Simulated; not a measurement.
# Bands of alpha-In₂S₃ ferroelectric layer monolayer along high-symmetry lines

Alpha-In₂S₃ ferroelectric layer monolayer; a = 3.823 Å in the plane. These bands were calculated with the LDA functional (a plane-wave cutoff of 420 eV and 12 × 12 × 1 k-points). Zero is the top of the valence band.

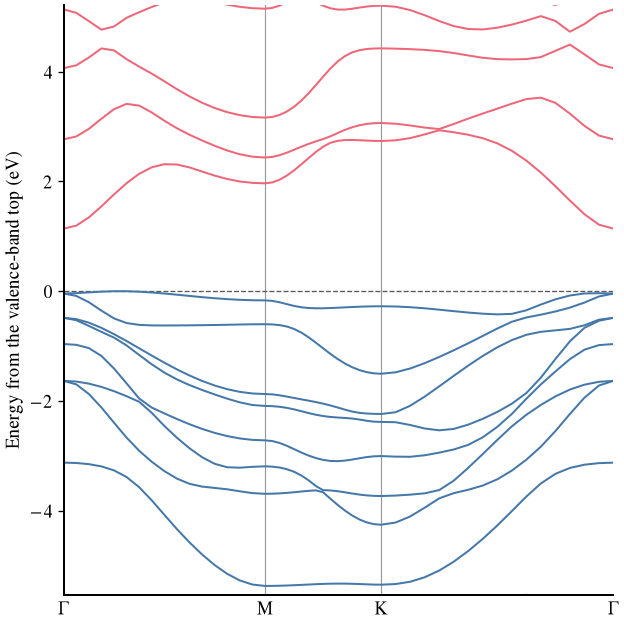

Along this path the valence-band top lies between Γ and M (about 25 % of the way from Γ) and the conduction-band bottom at Γ. The gap between them is 1.14 eV and indirect; the smallest vertical gap is 1.18 eV, at Γ. The uppermost set of filled bands, eight in number, spans 5.4 eV on these lines. LDA as a rule gives too small a gap, so the measured one is probably larger. Spin–orbit coupling is left out.

Run time: 21 s on 4 threads of Arm Neoverse V1, shared host (SCF, bands and DOS, LDA, In2S3, 5 atoms, k-mesh 12×12×1, cutoff 420 eV).
